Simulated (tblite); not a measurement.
# Si2H3SClF2 (SMILES F[SiH](F)S[SiH2]Cl): GFN1-xTB

Aim: the energy change on altering one bond length of Si2H3SClF2 at GFN1-xTB, from 2 runs. 

The results are computed with tblite 0.8.0.

33 further runs of the same task are left out: 33 set aside as unsound or not needed.

### 1 Starting point

Si2H3SClF2 has 9 atoms, charge 0, and is taken as a singlet. SMILES: `F[SiH](F)S[SiH2]Cl`. The coordinates come from a PBE0-D4/def2-TZVP relaxation. This is one conformer, not always the lowest.

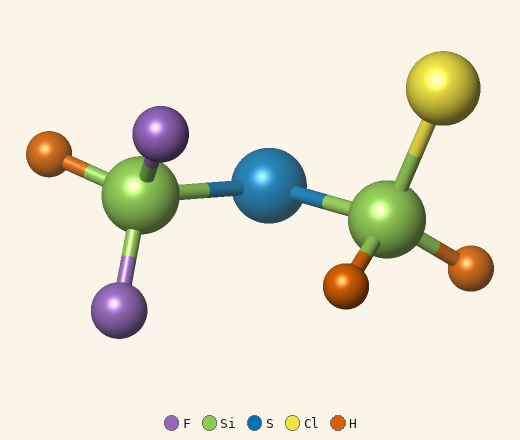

The structure, seen from a chosen angle (fluorine purple, silicon green, sulfur blue, chlorine yellow, hydrogen orange).

### 2 Energy and forces at GFN1-xTB

Input file input.xyz:

```xyz
9

F     -1.896900    -0.650900    -0.058700
Si    -0.612600    -1.369600    -0.645400
F     -0.072800    -2.304500     0.513800
S      0.839100     0.043100    -1.221500
Si     0.796000     1.281800     0.523100
Cl    -0.543300     2.811800     0.322000
H     -0.985000    -2.201400    -1.798200
H      2.148100     1.862600     0.642900
H      0.415900     0.480900     1.705000
```

Input file xtb_job.py:

```python
import json
import numpy as np
from tblite.interface import Calculator
from tblite.interface import symbols_to_numbers

symbols = list(map(str, np.loadtxt("input.xyz", skiprows=2, usecols=0, dtype=str, ndmin=1)))
numbers = np.array(symbols_to_numbers(symbols))
positions = np.loadtxt("input.xyz", skiprows=2, usecols=(1, 2, 3), ndmin=2) / 0.529177210903

tb = Calculator("GFN1-xTB", numbers, positions, charge=0, uhf=0)
tb.set("accuracy", 0.1)
tb.add("spin-polarization", 1.0)
result = tb.singlepoint()

print(f"Energy: {result.get('energy') * 2625.4996:.8f} kJ/mol")
eps = np.atleast_2d(result.get("orbital-energies")) * 27.211386
occ = np.atleast_2d(result.get("orbital-occupations"))
filled = occ.sum(axis=0) if eps.shape[0] == 1 else occ[0]
homo = np.nonzero(filled > 0.5)[0].max()
print("  MO   occupation   energy/eV")
for i in range(max(0, homo - 4), min(eps.shape[1], homo + 5)):
    print(f"{i + 1:4d} {filled[i]:10.4f} {eps[0, i]:12.4f}")
mu = result.get("dipole") * 2.541746
print(f"Dipole moment: {np.linalg.norm(mu):.4f} D, components " + " ".join(f"{c:.4f}" for c in mu))
q = result.get("charges")
g = result.get("gradient")
print("atom     charge      dE/dx        dE/dy        dE/dz   (Eh/bohr)")
for i, s in enumerate(symbols):
    print(f"{s:<2}{i + 1:<3} {q[i]:9.4f} {g[i, 0]:12.7f} {g[i, 1]:12.7f} {g[i, 2]:12.7f}")
print(f"gradient norm {np.linalg.norm(g):.6f} Eh/bohr")
out = {k: np.asarray(result.get(k)).tolist() for k in ("energy", "gradient", "charges", "dipole", "orbital-energies", "orbital-occupations")}
out.update(symbols=symbols, positions=(positions * 0.529177210903).tolist())
json.dump(out, open("results.json", "w"))
```

Started as:

```bash
$ python xtb_job.py
```

Log:

```text
------------------------------------------------------------
  cycle        total energy    energy error   density error
------------------------------------------------------------
      1     -23.75777532665  -2.3840140E+01   3.6105610E-01
      2     -23.88676703657  -1.2899171E-01   2.0126953E-01
      3     -23.87956624218   7.2007944E-03   8.7390419E-02
      4     -23.89251275436  -1.2946512E-02   2.5261045E-02
      5     -23.89593691820  -3.4241638E-03   7.7011193E-03
      6     -23.89619080068  -2.5388248E-04   5.2879611E-03
      7     -23.89638556727  -1.9476659E-04   1.6057402E-03
      8     -23.89640401643  -1.8449152E-05   2.1831304E-04
      9     -23.89640417497  -1.5854054E-07   1.2346383E-04
     10     -23.89640429367  -1.1870494E-07   1.1518547E-05
     11     -23.89640429242   1.2461392E-09   1.5958181E-05
     12     -23.89640429434  -1.9158328E-09   1.5130623E-06
------------------------------------------------------------

 total:                                   0.046 sec
Energy: -62739.99991623 kJ/mol
  MO   occupation   energy/eV
  15     1.0000     -13.1227
  16     1.0000     -12.5252
  17     1.0000     -12.2165
  18     1.0000     -11.9532
  19     1.0000     -11.6197
  20     0.0000      -5.0718
  21     0.0000      -4.6891
  22     0.0000      -4.2688
  23     0.0000      -3.6114
Dipole moment: 1.0914 D, components 0.8041 -0.6217 -0.3975
atom     charge      dE/dx        dE/dy        dE/dz   (Eh/bohr)
F 1     -0.2320    0.0043512    0.0029010    0.0001869
Si2      0.5398   -0.0046235    0.0003465    0.0143056
F 3     -0.2310    0.0016689    0.0040883    0.0000333
S 4     -0.1627    0.0018266   -0.0038486   -0.0102461
Si5      0.3377    0.0032644   -0.0014998    0.0047468
Cl6     -0.1007   -0.0089233    0.0082066   -0.0023784
H 7     -0.0265   -0.0016038   -0.0058298   -0.0115051
H 8     -0.0691    0.0085538    0.0040909    0.0000986
H 9     -0.0556   -0.0045141   -0.0084550    0.0047585
gradient norm 0.030945 Eh/bohr
```

Wall time 0.42 s (1 thread of Intel Xeon at 2.50GHz (Skylake/Cascade Lake), shared host).

### 3 The distorted shape, same level

Input file xtb_job.py:

```python
import json
import numpy as np
from tblite.interface import Calculator
from tblite.interface import symbols_to_numbers

geometry = """
F     -1.598969     0.014565     0.863575
Si    -0.314669    -0.704135     0.276875
F      0.225131    -1.639035     1.436075
S      1.137031     0.708565    -0.299225
Si     1.093931     1.947265     1.445375
Cl    -0.245369     3.477265     1.244275
H     -0.985000    -2.201400    -1.798200
H      2.446031     2.528065     1.565175
H      0.713831     1.146365     2.627275
"""
lines = [l.split() for l in geometry.strip().splitlines()]
symbols = [l[0] for l in lines]
numbers = np.array(symbols_to_numbers(symbols))
positions = np.array([l[1:4] for l in lines], float) / 0.5291772

xtb = Calculator("GFN1-xTB", numbers, positions, charge=0, uhf=0)
xtb.set("verbosity", 0)
xtb.set("accuracy", 0.1)
xtb.add("spin-polarization", 1.0)
res = xtb.singlepoint()

print(f"E(total): {res.get('energy') * 627.5095:.8f} kcal/mol")
eps = np.atleast_2d(res.get("orbital-energies")) * 27.211386
occ = np.atleast_2d(res.get("orbital-occupations"))
filled = occ.sum(axis=0) if eps.shape[0] == 1 else occ[0]
homo = np.nonzero(filled > 0.5)[0].max()
print("  MO   occupation   energy/eV")
for i in range(max(0, homo - 4), min(eps.shape[1], homo + 5)):
    print(f"{i + 1:4d} {filled[i]:10.4f} {eps[0, i]:12.4f}")
mu = res.get("dipole") * 2.541746
print(f"|mu|: {np.linalg.norm(mu):.4f} D, components " + " ".join(f"{c:.4f}" for c in mu))
q = res.get("charges")
g = res.get("gradient")
print("atom     charge      dE/dx        dE/dy        dE/dz   (Eh/bohr)")
for i, s in enumerate(symbols):
    print(f"{s:<2}{i + 1:<3} {q[i]:9.4f} {g[i, 0]:12.7f} {g[i, 1]:12.7f} {g[i, 2]:12.7f}")
print(f"gradient norm {np.linalg.norm(g):.6f} Eh/bohr")
out = {k: np.asarray(res.get(k)).tolist() for k in ("energy", "gradient", "charges", "dipole", "orbital-energies", "orbital-occupations")}
out.update(symbols=symbols, positions=(positions * 0.529177210903).tolist())
json.dump(out, open("results.json", "w"))
```

Started as:

```bash
$ python xtb_job.py
```

Log:

```text
E(total): -14918.51994816 kcal/mol
  MO   occupation   energy/eV
  15     1.0000     -13.2186
  16     1.0000     -12.5100
  17     1.0000     -12.1954
  18     1.0000     -11.8544
  19     1.0000     -10.9647
  20     0.0000      -7.9221
  21     0.0000      -5.1057
  22     0.0000      -4.7785
  23     0.0000      -4.3356
|mu|: 2.0430 D, components 1.5918 0.8311 0.9741
atom     charge      dE/dx        dE/dy        dE/dz   (Eh/bohr)
F 1     -0.2224    0.0043899    0.0040825    0.0020483
Si2      0.5665    0.0070145    0.0215155    0.0363217
F 3     -0.2208    0.0024041    0.0051115    0.0023356
S 4     -0.1361    0.0005522   -0.0019588   -0.0046662
Si5      0.3454    0.0050117   -0.0033746    0.0026076
Cl6     -0.0934   -0.0094711    0.0088845   -0.0023994
H 7     -0.1188   -0.0137182   -0.0303875   -0.0417962
H 8     -0.0660    0.0083994    0.0044224    0.0006739
H 9     -0.0544   -0.0045825   -0.0082956    0.0048746
gradient norm 0.072216 Eh/bohr
```

Run time: 0.39 s. Hardware: 1 thread of Intel Xeon at 2.50GHz (Skylake/Cascade Lake), shared host.

### 4 Results

At GFN1-xTB:

```
                                                          quantity         value
                                         first shape: total energy  -23.89640 Eh
                                        first shape: dipole moment        1.09 D
                                          first shape: HOMO energy     -11.62 eV
                                          first shape: LUMO energy      -5.07 eV
                                        first shape: HOMO–LUMO gap       6.55 eV
                             first shape: largest force on an atom    0.773 eV/Å
                                     distorted shape: total energy  -23.77417 Eh
                                    distorted shape: dipole moment        2.04 D
                                      distorted shape: HOMO energy     -10.96 eV
                                      distorted shape: LUMO energy      -7.92 eV
                                    distorted shape: HOMO–LUMO gap       3.04 eV
                         distorted shape: largest force on an atom    2.749 eV/Å
energy change with the Si2–H7 bond stretched from 1.470 to 2.645 Å      3.326 eV
```

In words: With the Si2–H7 bond stretched from 1.470 to 2.645 Å the energy rises by 3.33 eV (77 kcal/mol). The first shape isn't relaxed at this level, so the change isn't measured from a minimum. The largest force (first shape) is 0.77 eV/Å: the shape isn't a stationary point for this species at this level. Mulliken charges (first shape) run from -0.23 on F1 to +0.54 on Si2.
